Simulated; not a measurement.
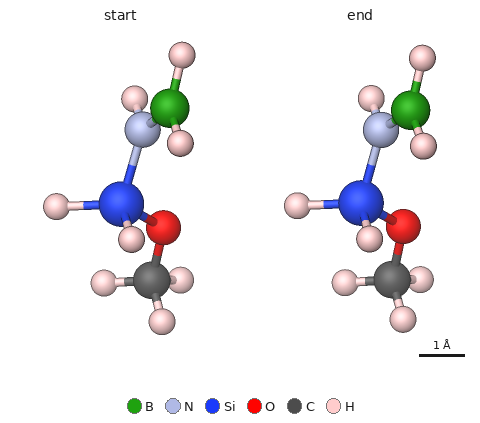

The structure of CH8BNOSi before (left) and after (right) a relaxation, at one scale.

Style: ball-and-stick. Shown from a free direction.

The start comes from PBE-D4/def2-SVP.

Theory: RKS PBE0-D4/def2-TZVP. (force threshold 0.005 eV/Å; at most 150 steps)

Q: Summarise the run.

A: The energy falls by 1.80 kcal/mol in 12 accepted moves (14 points after the start). The largest force component goes from 0.74 to 0.0035 eV/Å. The line search rejected the trial steps at points 3, 11 of the run, counted from 0. The largest move after the best rigid fit is that of an H atom, 0.13 Å. By element the largest moves are H 0.13 Å, B 0.06 Å, C 0.05 Å, Si 0.04 Å, N 0.04 Å, O 0.03 Å. Near-neighbour distances that change, for instance: O–Si 1.676 → 1.639 Å, N–Si 1.759 → 1.730 Å, B–H 1.218 → 1.197 Å, C–H 1.115 → 1.095 Å. Cost: 57 s on 4 threads of Arm Neoverse V1, on a shared host.
